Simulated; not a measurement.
Input

```
crystal:
  periodic: [false, false, false]
  atoms:
    - {symbol: Ru, position_ang: [-0.028453, 0.256010, -0.198386]}
    - {symbol: C, position_ang: [-0.702873, 0.671309, 1.961805]}
    - {symbol: C, position_ang: [0.479831, 1.458927, 1.807325]}
    - {symbol: C, position_ang: [1.574503, 0.578945, 1.662676]}
    - {symbol: C, position_ang: [1.079307, -0.754869, 1.659024]}
    - {symbol: C, position_ang: [-0.325279, -0.700635, 1.877949]}
    - {symbol: H, position_ang: [-1.706622, 1.051749, 2.145628]}
    - {symbol: H, position_ang: [0.528674, 2.546470, 1.837873]}
    - {symbol: H, position_ang: [2.607591, 0.872143, 1.482469]}
    - {symbol: H, position_ang: [1.677262, -1.659647, 1.558502]}
    - {symbol: H, position_ang: [-0.994248, -1.555544, 1.969800]}
    - {symbol: C, position_ang: [1.611723, 0.510327, -1.423902]}
    - {symbol: O, position_ang: [1.930671, 0.453749, -2.531825]}
    - {symbol: C, position_ang: [-0.906176, 1.492941, -1.254562]}
    - {symbol: O, position_ang: [-1.456539, 2.285615, -1.878591]}
    - {symbol: C, position_ang: [-0.665178, -1.282342, -1.281175]}
    - {symbol: C, position_ang: [-1.230132, -1.309587, -2.513750]}
    - {symbol: H, position_ang: [-0.537264, -2.262775, -0.792429]}
    - {symbol: H, position_ang: [-1.396039, -0.401913, -3.103583]}
    - {symbol: H, position_ang: [-1.540758, -2.250881, -2.984857]}
basis:
  gaussian: {orbitals: def2-TZVP, initial_orbitals: start.molden}
magnetization: {spin_polarized: true, initial_magnetization: 2}
hamiltonian: {xc: pbe0, dispersion: d4}
scf: {omitted_lower_state_checks: [starts]}
output: {orbitals: {seedname: orbitals}}
```

Launched as:

```sh
dft run in.yaml --threads 4 --pin off --events-out ev --progress --plain --max-ram 6963MiB
```

Geometry: PBE0-D4/def2-SVP; core potentials replace the inner electrons of Ru.

Computed with UKS PBE0-D4/def2-TZVP.

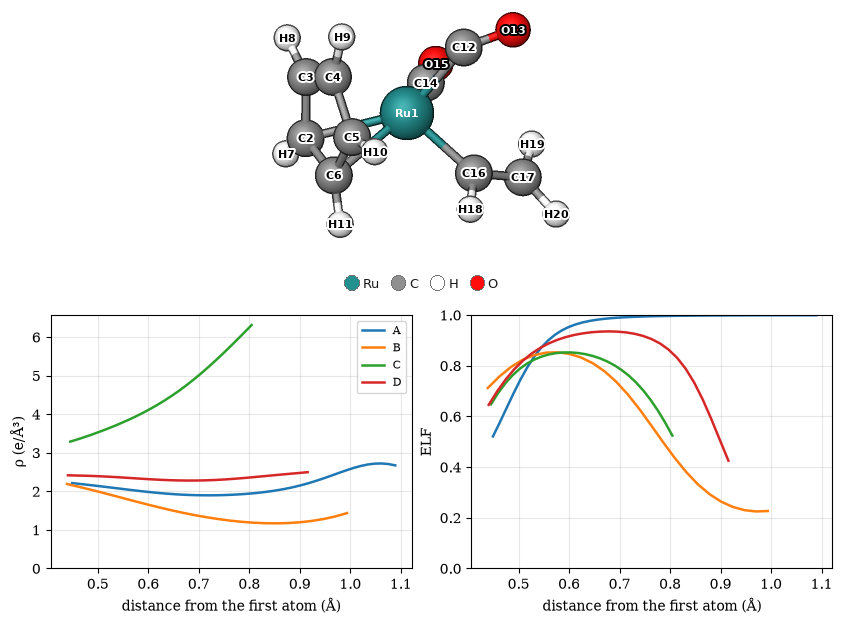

C$_{9}$H$_{8}$O$_{2}$Ru (RuCp(CO)2(vinyl)) (triplet). Electron density and electron localisation function along straight lines between neighbouring atoms. The curves leave out the atomic cores. The structure is drawn too.

Question: Which curve belongs to which contact (C–C, C–H, C–O and C–Ru)? The first atom named is at distance zero.

Answer: Curve A: C–H (1.09 Å): ρ is about 2.1 e/Å³ halfway; the ELF climbs to about 1 towards the hydrogen, as it does in any bond to H; a covalent bond by its length. Curve B: C–Ru (1.85 Å): the density is about 1.2 e/Å³ at the midpoint; the ELF peaks at about 0.85 in the valence shell of C, 0.6 Å from its nucleus, and is about 0.25 at the midpoint. Curve C: C–O (1.15 Å): ρ is about 3.9 e/Å³ halfway; the ELF peaks at about 0.85 between the atoms; a multiple bond. Curve D: C–C (1.36 Å): ρ at the midpoint is about 2.3 e/Å³; the ELF peaks at about 0.95 between the atoms (a covalent bond).

The PBE0-D4/def2-TZVP single point behind this (20 atoms in its input) took 72 s on 4 threads of Arm Neoverse V1. The host was shared, and the program was a development build.
